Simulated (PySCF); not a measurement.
## Ir: atomic calculation

Ir, configuration 1s2 2s2 2p6 3s2 3p6 3d10 4s2 4p6 4d10 4f14 5s2 5p6 5d9, multiplicity 2. Computed at this level: unrestricted r2SCAN, aug-cc-pVDZ-PP with ECP60, scalar-relativistic core potential (PySCF).

Key numbers:

- outcome: converged
- total energy (valence electrons, under a core potential): −104.361855 hartree
- ⟨S²⟩: 0.779
- ⟨L²⟩: 6.53
- SCF iterations: 7
- hardware: 1 CPU thread, shared host
- CPU time: 2.1 s (integrals apart)

Notes:

The driver held the occupations shell by shell, and empty s levels lie below the filled 5d. The script shown fixes the counts by irreducible representation only, so by itself it can fall to another configuration. This is not the ground configuration of the species.

Input file:
```python
from pyscf import gto, scf, dft, mp, cc
mol = gto.M(atom="Ir 0 0 0", charge=0, spin=1, symmetry="D2h",
            basis="aug-cc-pVDZ-PP",
            ecp="aug-cc-pVDZ-PP")
mf = dft.UKS(mol, xc="R2SCAN")
mf.irrep_nelec = {'Ag': (3, 2), 'B1g': (1, 1), 'B2g': (1, 1), 'B3g': (1, 1), 'B1u': (1, 1), 'B2u': (1, 1), 'B3u': (1, 1)}
mf.kernel()
```

The script is an equivalent of what the driver set up; the driver started from orbitals of its own, so the log can be shorter than this script's would be, and it computed the properties (radii, ⟨L²⟩, response) afterwards. It held the occupations shell by shell, which the script's counts by irreducible representation don't always enforce.

The program's output (extracts):
```
damping factor = 0
level_shift factor = 0
DIIS = <class 'pyscf.scf.diis.CDIIS'>
diis_start_cycle = 1
diis_space = 10
diis_damp = 0
SCF conv_tol = 1e-09
SCF conv_tol_grad = None
number electrons alpha = 9  beta = 8
XC functionals = R2SCAN
    J. W. Furness, A. D. Kaplan, J. Ning, J. P. Perdew, and J. Sun.,  J. Phys. Chem. Lett. 11, 8208-8215 (2020)
    J. W. Furness, A. D. Kaplan, J. Ning, J. P. Perdew, and J. Sun.,  J. Phys. Chem. Lett. 11, 9248-9248 (2020)
    J. W. Furness, A. D. Kaplan, J. Ning, J. P. Perdew, and J. Sun.,  J. Phys. Chem. Lett. 11, 8208-8215 (2020)
    J. W. Furness, A. D. Kaplan, J. Ning, J. P. Perdew, and J. Sun.,  J. Phys. Chem. Lett. 11, 9248-9248 (2020)
cycle= 1 E= -104.35988569944  delta_E= -0.000972  |g|= 0.0738  |ddm|= 0.344
cycle= 2 E= -104.357508297709  delta_E= 0.00238  |g|= 0.113  |ddm|= 0.295
cycle= 3 E= -104.361820013451  delta_E= -0.00431  |g|= 0.0168  |ddm|= 0.164
cycle= 4 E= -104.361867769791  delta_E= -4.78e-05  |g|= 0.00214  |ddm|= 0.0498
cycle= 5 E= -104.361854810837  delta_E= 1.3e-05  |g|= 0.000145  |ddm|= 0.0136
cycle= 6 E= -104.361854845584  delta_E= -3.47e-08  |g|= 4.19e-05  |ddm|= 0.000434
cycle= 7 E= -104.361854846549  delta_E= -9.65e-10  |g|= 6.57e-06  |ddm|= 0.00011
converged SCF energy = -104.361854846549  <S^2> = 0.77914178  2S+1 = 2.0289325
```

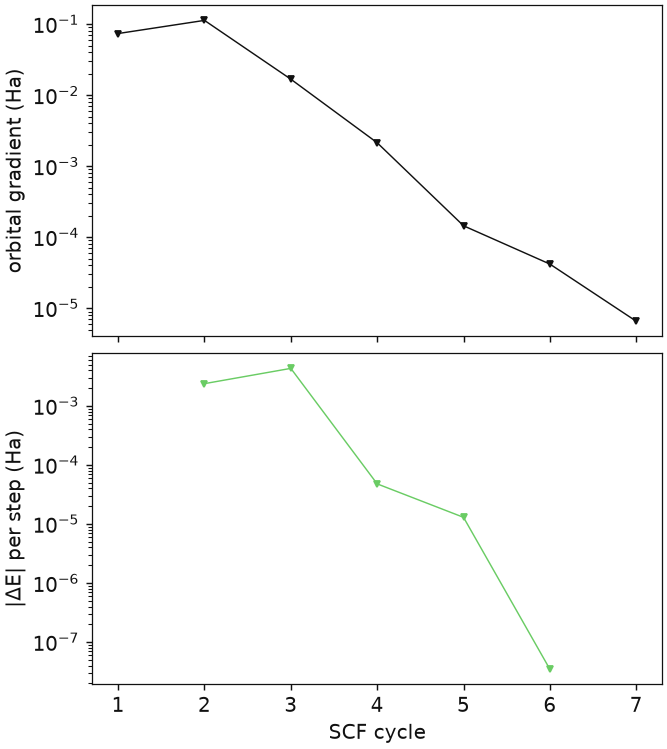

*Convergence: orbital gradient and change of the energy from step to step (the smallest changes aren't drawn) against the SCF cycle.*

The residual falls almost steadily, with no more than small rises or pauses. It goes from 0.074 to 6.6×10⁻⁶ in 7 steps.

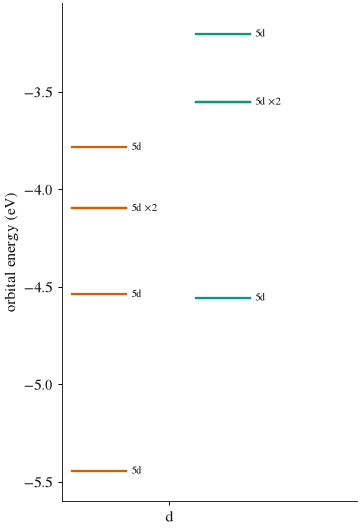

*Orbital energies of the mean field, from the top down to −5.44 eV, by angular momentum, α spin at the left of each column and β at the right; ×n counts the orbitals under one label. Empty levels that the record names by l alone aren't drawn.*

The highest filled orbital is 5d β at −3.20 eV, the lowest empty one s α at −4.89 eV.
